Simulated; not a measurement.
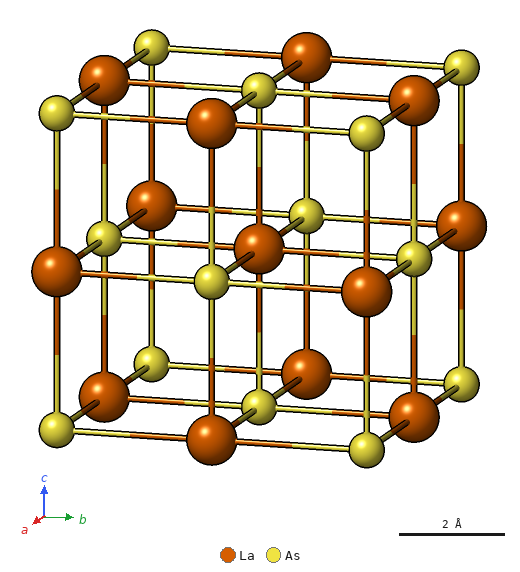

This is crystalline LaAs (built on the rocksalt type). The picture is a ball-and-stick view of the conventional cell (4 times the calculation's cell), seen slightly off an axis. Lengths and directions refer to the drawn axes.

Level of theory: DFT HSE06, scalar-relativistic, plane waves, PAW. Settings: plane-wave cutoff 420 eV; k-point mesh 6 × 6 × 6; occupations gaussian; smearing width 0.05 eV; no spin polarisation.

The variant: The cell is strained by +1.0 % along [0 1 1], −1.0 % along [0 1 −1], none along the third axis (volume 0.0 %), the atoms keeping their fractional coordinates. No relaxation follows.

> What does the calculation give for the changed structure?

Energy change: +1.1 meV per atom. Pressure: −0.1 GPa before, −0.1 GPa after. The principal stresses (compression positive) are 0.5 GPa along [0 1 −1], −0.1 GPa along a, −0.8 GPa along [0 1 1]. All forces vanish by symmetry. The space group (tolerance 0.01 Å) goes from Fm-3m (No. 225) to Immm (No. 71).

Run times: of two timed runs behind this (HSE06 single point; inputs of 2 atoms), the shorter needed 23 s of wall time and the longer 34 s, on 4 threads of AMD EPYC 7B13 (Zen 3). The hosts were shared with other jobs. The program was a development build.
